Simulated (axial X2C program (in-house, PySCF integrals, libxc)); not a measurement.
**Relativistic diatomic calculation for DbLi**

System: DbLi, single determinant with Ω = 4.
Method: HF, two-component X2C with atomic mean-field Coulomb and Gaunt terms, Db dyall-cv3z, Li dyall-cv3z (cores contracted) (axial X2C program (in-house, PySCF integrals, libxc)).

Input:
```
{"zs": [105, 3], "q": 0, "bas": ["dyall-cv3z", "dyall-cv3z"], "levels": ["PBE0", "HF", "PBE50"], "cc": true, "r0": 2.82, "thr": -1.0, "nmax": 90, "npts": 10, "nst": 2, "ntry": 6}
```

The line is the task of a batch: nuclear charges, charge, bases, the levels to run, a first guess of the distance and further settings. This report covers HF with spin-orbit coupling. The log is that of the reference distance 2.676 Å.

Hardware: 1 thread of Arm Neoverse V1, 24 GiB of memory available, shared host.

The run was one of a batch that the task file lists, launched with:
```bash
python <driver script> task.json out
```

The program's output:
```
two-component X2C + atomic mean field  HF
basis functions 263  fitting functions 1140  grid points 5087
iter        total energy     max residual
   1     -39638.340186962     2.25e+00
   2     -39638.389489342     1.42e-02
   3     -39638.392463749     5.14e-03
   4     -39638.393644363     3.76e-03
   5     -39638.394629460     2.63e-03
   6     -39638.395979588     1.60e-03
   7     -39638.396401677     1.40e-03
   8     -39638.396702145     1.31e-03
   9     -39638.397003584     1.17e-03
  10     -39638.397252909     1.04e-03
  11     -39638.397285382     1.04e-03
  12     -39638.396899424     1.05e-03
  13     -39638.396155968     8.36e-04
  14     -39638.395893583     6.18e-04
  15     -39638.395734129     4.20e-04
  16     -39638.395727198     3.70e-04
  17     -39638.395744309     1.97e-04
  18     -39638.395751307     1.56e-04
  19     -39638.395752847     1.25e-04
  20     -39638.395755420     7.73e-05
  21     -39638.395756295     6.13e-05
  22     -39638.395756781     4.78e-05
  23     -39638.395757178     4.57e-05
  24     -39638.395757440     4.54e-05
  25     -39638.395757959     3.28e-05
  26     -39638.395758468     2.10e-05
  27     -39638.395758816     1.88e-05
  28     -39638.395759027     1.43e-05
  29     -39638.395759226     8.92e-06
  30     -39638.395759366     6.26e-06
  31     -39638.395759377     5.24e-06
  32     -39638.395759382     4.71e-06
  33     -39638.395759370     6.12e-06
  34     -39638.395759361     5.66e-06
  35     -39638.395759347     5.27e-06
  36     -39638.395759337     3.77e-06
  37     -39638.395759330     1.61e-06
  38     -39638.395759328     1.48e-06
  39     -39638.395759327     1.19e-06
converged
one-electron -53598.82504601  Coulomb 14567.86212009  exact exchange -620.48658215  xc functional 0.00000000  nuclear repulsion 62.29103940  atomic mean-field constant -49.23729066
correlated 6  virtual 318  natural virtual 90  E(MP2) -0.088198656  MP2 remainder -0.002098131
iter   CCSD correlation   residual
   1     -0.095820582   1.31e-01
   2     -0.102717035   7.62e-02
   3     -0.104871551   3.70e-02
   4     -0.105931387   2.03e-02
   5     -0.106394428   1.11e-02
   6     -0.106533803   6.03e-03
   7     -0.106613816   3.65e-03
   8     -0.106612129   2.20e-03
   9     -0.106625753   1.40e-03
  10     -0.106616536   9.51e-04
  11     -0.106617342   5.12e-04
  12     -0.106615295   2.39e-04
  13     -0.106616016   1.22e-04
  14     -0.106616005   6.98e-05
  15     -0.106616200   3.56e-05
  16     -0.106616341   1.79e-05
  17     -0.106616463   1.00e-05
  18     -0.106616573   5.05e-06
  19     -0.106616622   2.98e-06
  20     -0.106616660   1.95e-06
  21     -0.106616663   1.19e-06
(T) -0.007187240666763901  T1 0.1077  D1 0.2027  max T2 0.070
```

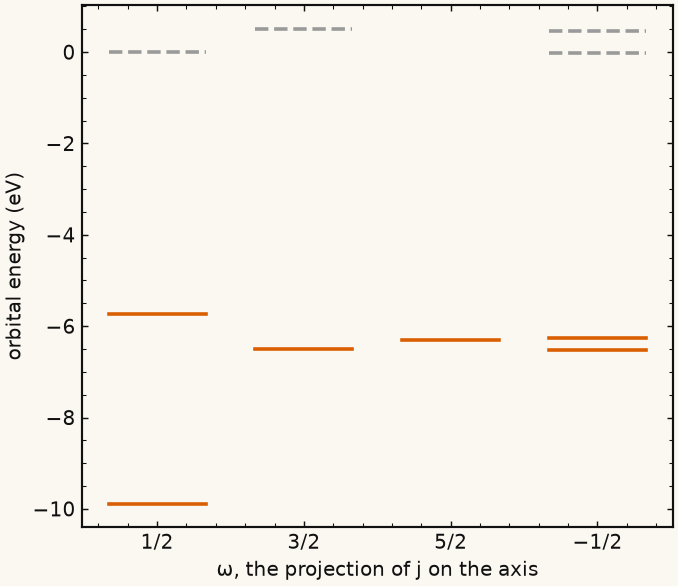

**Figure 1.** Orbital energies near the frontier at 2.68 Å, filled (solid) and empty (dashed). The highest filled spinor (1/2; 43 % Db d, 27 % Db p) lies at −5.73 eV, the lowest empty one (−1/2; 47 % Li s, 40 % Li p) at −0.03 eV.

What the run reported:

| quantity | value |
| --- | --- |
| outcome | 2 of 5 points not converged |
| wall time | 42 s |

Diagnosis:

2 of the 5 points of the curve did not converge at the level reported and have no energy. The SCF at the reference distance, whose log is shown, did converge. The curve is incomplete. Hartree–Fock lacks correlation, so it usually binds too weakly.
